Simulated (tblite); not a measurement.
Run report: C₆H₁₀AlF, geometry relaxation (part 1 of 4)

System: C₆H₁₀AlF.
Method: GFN2-xTB geometry optimisation, gas phase (tblite 0.8.0).

It belongs to a series of runs on one base structure; here: terminal F group replaced by H.

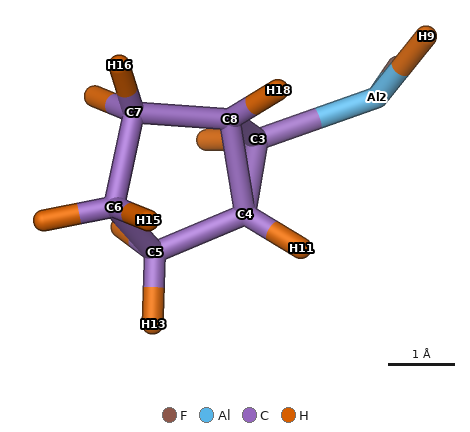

Figure 1. The structure as given in the input (stick view, seen at an oblique angle; atoms are numbered from 1 in the order of the input). Sticks mark near contacts.

### The input
```
{"job": {"kind": "relax", "xc": "GFN2-xTB", "basis": "xTB"}, "charge": 0, "multiplicity": 1}
F      4.317900     1.169900    -0.537400
Al     3.030200    -0.103200    -0.692000
C      1.160600     0.480800    -0.408400
C      0.053100    -0.075100    -1.271200
C     -1.245500     0.663600    -1.161400
C     -2.009700    -0.201900    -0.175100
C     -0.964600    -0.237800     0.939100
C      0.274500    -0.595800     0.158600
H      3.464200    -1.559500    -0.127900
H      0.963000     1.547400    -0.119800
H      0.256700    -0.782200    -2.083700
H     -1.024100     1.630300    -0.652200
H     -1.776900     0.794400    -2.110000
H     -2.924600     0.311700     0.123400
H     -2.160100    -1.223200    -0.534300
H     -1.229400    -0.965700     1.736000
H     -0.876500     0.778900     1.368000
H      0.682500    -1.626400     0.271900
```

The first line tells a small driver script what to run in tblite; the rest is the geometry in Å.

Run as:
```bash
OMP_NUM_THREADS=1 python <driver script> task.json out
```

### The program's output
```
step      E/eV     max force
  0    -647.12916    2.927
  1    -647.42896    2.125
  2    -647.64036    2.391
  3    -647.72474    1.075
  4    -647.80034    0.628
  5    -647.84801    0.614
  6    -647.86922    0.451
  7    -647.89326    0.325
  8    -647.90517    0.325
  9    -647.91939    0.354
 10    -647.93126    0.299
 11    -647.94673    0.330
 12    -647.96563    0.389
 13    -647.98616    0.342
 14    -648.00322    0.367
 15    -648.01573    0.267
 16    -648.02573    0.215
 17    -648.03559    0.228
 18    -648.04412    0.233
 19    -648.05045    0.212
 20    -648.05542    0.166
 21    -648.05989    0.159
 22    -648.06454    0.199
 23    -648.06887    0.162
 24    -648.07185    0.104
 25    -648.07400    0.100
 26    -648.07624    0.131
 27    -648.07865    0.147
 28    -648.08096    0.106
 29    -648.08289    0.101
 30    -648.08445    0.100
 31    -648.08591    0.117
 32    -648.08743    0.107
 33    -648.08876    0.075
 34    -648.08971    0.055
 35    -648.09036    0.065
 36    -648.09089    0.069
 37    -648.09139    0.073
 38    -648.09190    0.071
 39    -648.09226    0.042
 40    -648.09259    0.044
 41    -648.09292    0.037
 42    -648.09325    0.050
 43    -648.09353    0.041
 44    -648.09377    0.038
 45    -648.09398    0.039
 46    -648.09421    0.040
 47    -648.09446    0.049
 48    -648.09473    0.046
 49    -648.09497    0.038
 50    -648.09514    0.031
 51    -648.09525    0.023
 52    -648.09534    0.028
 53    -648.09545    0.031
 54    -648.09558    0.026
 55    -648.09569    0.026
 56    -648.09578    0.023
 57    -648.09585    0.025
 58    -648.09597    0.028
 59    -648.09615    0.039
 60    -648.09640    0.050
 61    -648.09665    0.049
 62    -648.09690    0.055
 63    -648.09719    0.053
 64    -648.09757    0.044
 65    -648.09803    0.063
 66    -648.09848    0.060
 67    -648.09888    0.045
 68    -648.09926    0.046
 69    -648.09968    0.045
 70    -648.10007    0.040
 71    -648.10032    0.030
 72    -648.10047    0.026
 73    -648.10058    0.027
 74    -648.10071    0.028
 75    -648.10083    0.017
 76    -648.10090    0.030
 77    -648.10097    0.018
 78    -648.10101    0.015
 79    -648.10106    0.015
 80    -648.10109    0.015
 81    -648.10114    0.014
 82    -648.10117    0.014
 83    -648.10120    0.012
 84    -648.10123    0.012
 85    -648.10128    0.015
 86    -648.10134    0.019
 87    -648.10143    0.020
 88    -648.10153    0.027
 89    -648.10166    0.031
 90    -648.10180    0.029
 91    -648.10195    0.023
 92    -648.10204    0.044
 93    -648.10214    0.037
 94    -648.10223    0.024
 95    -648.10232    0.020
 96    -648.10239    0.024
 97    -648.10249    0.028
 98    -648.10260    0.024
 99    -648.10269    0.017
100    -648.10276    0.015
101    -648.10282    0.015
102    -648.10289    0.025
103    -648.10294    0.012
104    -648.10300    0.014
105    -648.10303    0.018
106    -648.10306    0.016
107    -648.10308    0.010
108    -648.10310    0.009
```

### Trajectory as extended XYZ (Å, eV, eV/Å), 45 of the 109 frames kept, from step=0 to step=108
```
18
Properties=species:S:1:pos:R:3:forces:R:3 step=0 energy=-647.12916
F     4.3179    1.1699   -0.5374   -1.6340  -1.8280  -0.5630
Al    3.0302   -0.1032   -0.6920    1.9210   1.3770   1.7270
C     1.1606    0.4808   -0.4084    0.2410   0.6830  -0.4750
C     0.0531   -0.0751   -1.2712    0.6610  -1.0380   0.7210
C    -1.2455    0.6636   -1.1614   -0.3230   0.2490  -0.6670
C    -2.0097   -0.2019   -0.1751   -0.1290   0.7020   0.5460
C    -0.9646   -0.2378    0.9391   -0.3400  -0.2480   0.8720
C     0.2745   -0.5958    0.1586    0.4120  -0.6340  -0.7780
H     3.4642   -1.5595   -0.1279   -0.1970   0.6010  -0.6940
H     0.9630    1.5474   -0.1198    0.2460  -0.9090   0.0710
H     0.2567   -0.7822   -2.0837   -0.1480   0.5620   0.0890
H    -1.0241    1.6303   -0.6522   -0.5380  -0.3610  -0.7260
H    -1.7769    0.7944   -2.1100    0.2000   0.1640   0.1460
H    -2.9246    0.3117    0.1234   -0.2330  -0.4480   0.0510
H    -2.1601   -1.2232   -0.5343   -0.3080   0.3400  -0.0960
H    -1.2294   -0.9657    1.7360    0.3470   0.4590  -0.4020
H    -0.8765    0.7789    1.3680   -0.0210  -0.5550   0.1020
H     0.6825   -1.6264    0.2719   -0.1560   0.8840   0.0760
18
Properties=species:S:1:pos:R:3:forces:R:3 step=2 energy=-647.64036
F     4.2428    1.0827   -0.5655    1.2890   0.9980  -0.2110
Al    3.1121   -0.0397   -0.6015   -1.7090  -1.3650   0.9660
C     1.1833    0.4959   -0.4333    0.4620  -0.6940  -0.1600
C     0.0677   -0.1121   -1.2413   -0.3050   0.3560  -0.4720
C    -1.2472    0.6612   -1.1781    0.0940  -0.4250   0.0830
C    -2.0104   -0.1776   -0.1554   -0.0870  -0.0890  -0.1260
C    -0.9675   -0.2443    0.9561    0.3390   0.0790  -0.5320
C     0.2814   -0.6083    0.1341   -0.0500   0.4330   0.5440
H     3.4553   -1.5265   -0.1647    0.0260   0.4790  -0.4380
H     0.9722    1.5114   -0.1128   -0.0340   0.0790   0.2110
H     0.2522   -0.7575   -2.0849    0.0580   0.0990  -0.2270
H    -1.0509    1.6169   -0.6905   -0.1730   0.2320  -0.3890
H    -1.7714    0.8028   -2.1132    0.0480  -0.0420  -0.2280
H    -2.9430    0.2927    0.1291   -0.2700  -0.0800   0.1700
H    -2.1761   -1.1983   -0.5365   -0.1970   0.4170   0.0490
H    -1.2151   -0.9530    1.7271    0.0810  -0.2740   0.2650
H    -0.8758    0.7539    1.3775    0.1220   0.0000   0.3230
H     0.6818   -1.5940    0.2775    0.3070  -0.2020   0.1740
18
Properties=species:S:1:pos:R:3:forces:R:3 step=5 energy=-647.84801
F     4.2678    1.0805   -0.5930   -0.0810  -0.2870  -0.0650
Al    3.0724   -0.0652   -0.4985    0.2410   0.5400   0.1650
C     1.2008    0.4740   -0.4468   -0.4160   0.2000   0.2170
C     0.0645   -0.1091   -1.2507    0.0720  -0.0060  -0.0200
C    -1.2493    0.6465   -1.1858   -0.1220   0.2140  -0.0940
C    -2.0181   -0.1675   -0.1523   -0.0340   0.0820   0.0510
C    -0.9558   -0.2442    0.9471   -0.0940   0.0050   0.1910
C     0.2893   -0.5975    0.1453   -0.0050  -0.1890  -0.1330
H     3.4557   -1.4896   -0.2086    0.1590  -0.3220  -0.0570
H     0.9788    1.4907   -0.0993    0.0570  -0.0600   0.0360
H     0.2540   -0.7417   -2.1035    0.0290   0.0220  -0.1320
H    -1.0743    1.6262   -0.7364   -0.0390   0.1720  -0.2180
H    -1.7640    0.7987   -2.1296    0.0350  -0.2380  -0.1490
H    -2.9658    0.2795    0.1440    0.0340   0.0480   0.1170
H    -2.1993   -1.1677   -0.5367   -0.1650  -0.1100  -0.0500
H    -1.1991   -0.9612    1.7323    0.1310  -0.0590  -0.1050
H    -0.8665    0.7425    1.4037    0.0890   0.0040   0.1510
H     0.7003   -1.5887    0.2923    0.1080  -0.0150   0.0960
18
Properties=species:S:1:pos:R:3:forces:R:3 step=7 energy=-647.89326
F     4.2739    1.0600   -0.6108    0.1790   0.0260   0.0160
Al    3.0702   -0.0437   -0.4376    0.0160   0.0130  -0.1600
C     1.1891    0.4739   -0.4410   -0.0370   0.0290   0.1790
C     0.0647   -0.1096   -1.2550   -0.0750  -0.0080   0.0110
C    -1.2559    0.6499   -1.1946   -0.0260   0.0290  -0.0330
C    -2.0230   -0.1580   -0.1474   -0.0080  -0.0060  -0.0020
C    -0.9548   -0.2439    0.9516   -0.0340  -0.0240  -0.0210
C     0.2888   -0.6035    0.1422   -0.1820  -0.0990  -0.0620
H     3.4656   -1.4909   -0.2341    0.1030  -0.1650   0.0340
H     0.9834    1.4805   -0.0885   -0.1390   0.2650   0.1260
H     0.2567   -0.7308   -2.1197    0.0320   0.0780  -0.0030
H    -1.0888    1.6418   -0.7734    0.0050   0.1570  -0.1300
H    -1.7591    0.7813   -2.1480   -0.0250  -0.2650  -0.1040
H    -2.9748    0.2768    0.1590    0.1140   0.1390   0.0860
H    -2.2207   -1.1574   -0.5392   -0.0510  -0.0160   0.0290
H    -1.1837   -0.9697    1.7288    0.0220  -0.1130  -0.0500
H    -0.8563    0.7358    1.4258    0.0650  -0.0340   0.0480
H     0.7160   -1.5862    0.3055    0.0420  -0.0070   0.0350
18
Properties=species:S:1:pos:R:3:forces:R:3 step=10 energy=-647.93126
F     4.3019    1.0483   -0.6189    0.0530  -0.0380   0.0440
Al    3.0718   -0.0302   -0.4238    0.0080  -0.2380  -0.1800
C     1.1701    0.4820   -0.4106    0.1420   0.0440  -0.0050
C     0.0588   -0.1061   -1.2555    0.0710   0.0710   0.0890
C    -1.2646    0.6564   -1.2049    0.0310  -0.1310  -0.0200
C    -2.0277   -0.1504   -0.1449    0.0060   0.0800   0.0230
C    -0.9594   -0.2486    0.9533    0.0210  -0.0920  -0.0520
C     0.2711   -0.6175    0.1342    0.1150   0.1290   0.0900
H     3.4857   -1.5109   -0.2452   -0.0340   0.2170   0.0030
H     0.9672    1.5022   -0.0659   -0.1660  -0.0680   0.0830
H     0.2637   -0.7130   -2.1310    0.0410   0.1440   0.0890
H    -1.0988    1.6700   -0.8183   -0.0950  -0.1180  -0.1850
H    -1.7591    0.7318   -2.1725   -0.0310  -0.1390   0.0530
H    -2.9653    0.2962    0.1809    0.0230   0.1380   0.0290
H    -2.2419   -1.1521   -0.5361   -0.0030   0.1590   0.0770
H    -1.1721   -0.9911    1.7191   -0.0990  -0.0620  -0.0230
H    -0.8408    0.7250    1.4457   -0.0030  -0.1650  -0.0600
H     0.7306   -1.5858    0.3180   -0.0800   0.0670  -0.0540
18
Properties=species:S:1:pos:R:3:forces:R:3 step=12 energy=-647.96563
F     4.3328    1.0330   -0.6197   -0.1830  -0.2290   0.0350
Al    3.0779   -0.0386   -0.4392    0.0230   0.1370  -0.0650
C     1.1656    0.4964   -0.3799    0.0190   0.0860  -0.1280
C     0.0603   -0.0962   -1.2459    0.1970   0.1330   0.0230
C    -1.2700    0.6508   -1.2166    0.0180  -0.0550  -0.0160
C    -2.0309   -0.1358   -0.1401    0.0220   0.0890   0.0670
C    -0.9629   -0.2627    0.9508    0.0470  -0.0410   0.0870
C     0.2639   -0.6198    0.1338    0.3360   0.1540   0.1200
H     3.5021   -1.5119   -0.2516   -0.0670   0.1730  -0.0350
H     0.9328    1.5201   -0.0352   -0.0110  -0.3490   0.0290
H     0.2753   -0.6818   -2.1308    0.1130   0.0570   0.0540
H    -1.1164    1.6854   -0.8776   -0.1370  -0.2000  -0.1580
H    -1.7632    0.6680   -2.1898   -0.0110  -0.0530   0.1100
H    -2.9506    0.3317    0.2042   -0.0260   0.1130  -0.0240
H    -2.2613   -1.1334   -0.5250   -0.0810   0.1040   0.0320
H    -1.1727   -1.0183    1.7061   -0.1450  -0.0200  -0.0490
H    -0.8267    0.6985    1.4570   -0.0570  -0.0810   0.0070
H     0.7352   -1.5791    0.3231   -0.0560  -0.0150  -0.0880
18
Properties=species:S:1:pos:R:3:forces:R:3 step=15 energy=-648.01573
F     4.3659    0.9801   -0.6259   -0.0210  -0.0140  -0.0050
Al    3.0782   -0.0338   -0.4410   -0.1520   0.2180  -0.0240
C     1.1693    0.5227   -0.3516   -0.0460   0.0030  -0.0630
C     0.0802   -0.0696   -1.2312   -0.0060  -0.0180  -0.0640
C    -1.2756    0.6320   -1.2386    0.0230   0.0060   0.0210
C    -2.0329   -0.1021   -0.1230    0.0640  -0.0520   0.0070
C    -0.9578   -0.2867    0.9537    0.0630   0.0820   0.0540
C     0.2850   -0.6087    0.1448   -0.0120  -0.0950  -0.0670
H     3.5186   -1.4875   -0.2785   -0.1080  -0.0340  -0.0110
H     0.8815    1.5090    0.0237    0.1150   0.0100   0.0810
H     0.3119   -0.6230   -2.1287    0.2110  -0.1040   0.0110
H    -1.1670    1.6920   -1.0010   -0.0390   0.0150   0.0370
H    -1.7691    0.5579   -2.2086    0.0000  -0.0630   0.0720
H    -2.9324    0.3983    0.2405    0.1310   0.0860  -0.0800
H    -2.3114   -1.0851   -0.5035   -0.1340  -0.0460   0.0300
H    -1.1871   -1.0663    1.6797   -0.0850   0.0010  -0.0790
H    -0.8102    0.6485    1.4889   -0.0800   0.1280   0.1870
H     0.7442   -1.5714    0.3237    0.0760  -0.1220  -0.1060
18
Properties=species:S:1:pos:R:3:forces:R:3 step=17 energy=-648.03559
F     4.3784    0.9541   -0.6288    0.1150   0.1560  -0.0330
Al    3.0654   -0.0137   -0.4445   -0.0570  -0.1120   0.0130
C     1.1663    0.5356   -0.3448   -0.0230  -0.0440   0.0350
C     0.0905   -0.0577   -1.2301   -0.0940  -0.1340  -0.0180
C    -1.2760    0.6234   -1.2470    0.0270  -0.0550  -0.0180
C    -2.0282   -0.0902   -0.1143    0.0300  -0.0260  -0.0350
C    -0.9500   -0.2913    0.9599    0.0030   0.0340  -0.0560
C     0.2968   -0.6096    0.1458   -0.1690  -0.0910  -0.0830
H     3.5156   -1.4770   -0.2919   -0.1890   0.0720  -0.0210
H     0.8681    1.5014    0.0574    0.0630   0.1960   0.0980
H     0.3474   -0.6050   -2.1263    0.1450  -0.0750   0.0330
H    -1.1942    1.6939   -1.0548    0.0230   0.0250   0.0860
H    -1.7718    0.5024   -2.2100   -0.0060  -0.0440   0.0140
H    -2.9133    0.4370    0.2498    0.1530   0.0630  -0.0550
H    -2.3458   -1.0660   -0.4906   -0.0390   0.0070   0.0940
H    -1.2020   -1.0879    1.6607    0.0140   0.0400  -0.0470
H    -0.8099    0.6354    1.5189   -0.0430  -0.0030   0.1000
H     0.7541   -1.5783    0.3139    0.0490  -0.0110  -0.1060
18
Properties=species:S:1:pos:R:3:forces:R:3 step=20 energy=-648.05542
F     4.3929    0.9477   -0.6309   -0.0480   0.0560  -0.0340
Al    3.0544   -0.0007   -0.4596    0.0900   0.0290   0.0760
C     1.1571    0.5458   -0.3338   -0.0050  -0.0040   0.0900
C     0.0941   -0.0593   -1.2306    0.0500   0.0070   0.0130
C    -1.2734    0.6111   -1.2560   -0.0080  -0.0320  -0.0590
C    -2.0202   -0.0823   -0.1110   -0.0360   0.0550  -0.0150
C    -0.9453   -0.2926    0.9616   -0.0570  -0.0570  -0.0320
C     0.2949   -0.6176    0.1397    0.0190   0.0540   0.0460
H     3.4867   -1.4630   -0.3008   -0.1600   0.0020  -0.0440
H     0.8656    1.5108    0.0931    0.0210  -0.0280  -0.0350
H     0.3959   -0.6019   -2.1174    0.0000  -0.0180   0.0170
H    -1.2114    1.6905   -1.0843    0.0730  -0.1110   0.0180
H    -1.7763    0.4524   -2.2071   -0.0120   0.0220  -0.0890
H    -2.8781    0.4816    0.2488   -0.0250   0.0790   0.0250
H    -2.3769   -1.0523   -0.4672    0.0180   0.0250   0.0760
H    -1.2165   -1.1005    1.6392    0.0630  -0.0140   0.0410
H    -0.8164    0.6229    1.5508    0.0410  -0.1360  -0.0710
H     0.7643   -1.5862    0.2892   -0.0230   0.0710  -0.0240
18
Properties=species:S:1:pos:R:3:forces:R:3 step=22 energy=-648.06454
F     4.3986    0.9499   -0.6375   -0.0920   0.0130  -0.0130
Al    3.0563    0.0056   -0.4525   -0.0110   0.1970   0.0230
C     1.1538    0.5491   -0.3199    0.0300   0.0280   0.0190
C     0.0984   -0.0615   -1.2294    0.0890   0.1060  -0.0030
C    -1.2729    0.6009   -1.2667    0.0010  -0.0020  -0.0250
C    -2.0202   -0.0728   -0.1106   -0.0430   0.0090   0.0120
C    -0.9477   -0.2987    0.9582   -0.0030  -0.0510   0.0410
C     0.2924   -0.6178    0.1396    0.0890   0.0420   0.0350
H     3.4582   -1.4542   -0.3124   -0.0790  -0.1390  -0.0200
H     0.8655    1.5154    0.1096   -0.0200  -0.0830  -0.0660
H     0.4193   -0.6000   -2.1125   -0.0330  -0.0100   0.0210
H    -1.2146    1.6812   -1.1010    0.0760  -0.0920  -0.0380
H    -1.7788    0.4283   -2.2156    0.0360   0.0380  -0.0410
H    -2.8635    0.5097    0.2520   -0.0530   0.0750   0.0180
H    -2.3922   -1.0410   -0.4486   -0.0400  -0.0160   0.0060
H    -1.2157   -1.1087    1.6322    0.0080  -0.0870   0.0340
H    -0.8146    0.6031    1.5621    0.0560  -0.0200  -0.0530
H     0.7689   -1.5823    0.2766   -0.0110  -0.0080   0.0480
```

Cost: the GFN2-xTB geometry optimisation behind this (18 atoms in its input) took 2.2 s (wall time) on one thread of Intel Xeon at 2.5 GHz, with a peak memory of 0.18 GiB. The host was shared with other jobs, which can slow a run.
